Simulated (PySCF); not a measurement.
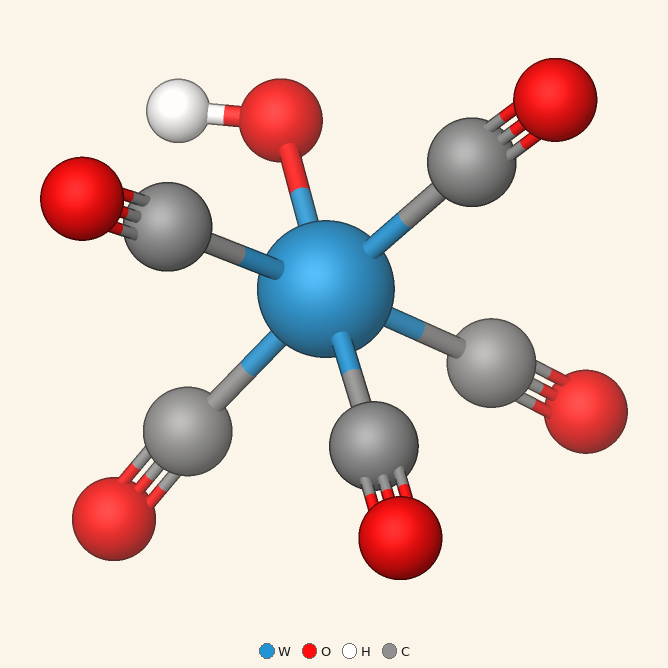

State: charge −1, singlet. The computed structure is the end point of a PBE0-D3(BJ)/def2-SVP optimisation. No frequency run is at hand to confirm it as a minimum. Method: PBE0/def2-SVPD, gas phase, core potentials on W (PySCF 2.14.0).

Computed properties:

The species is C₅HO₆W⁻ (`[O+]#[C-]->[W-]([OH])(<-[C-]#[O+])(<-[C-]#[O+])(<-[C-]#[O+])<-[C-]#[O+]`).
- HOMO energy (Kohn–Sham orbital): −1.56 eV
- mean static polarisability: 147.9 bohr³

Run time: the TDDFT PBE0/def2-SVPD run behind this (13 atoms in its input) took 82 s of wall time on one thread of Intel Xeon 6975P-C, with a peak memory of 1.4 GiB. The host was shared with other jobs.
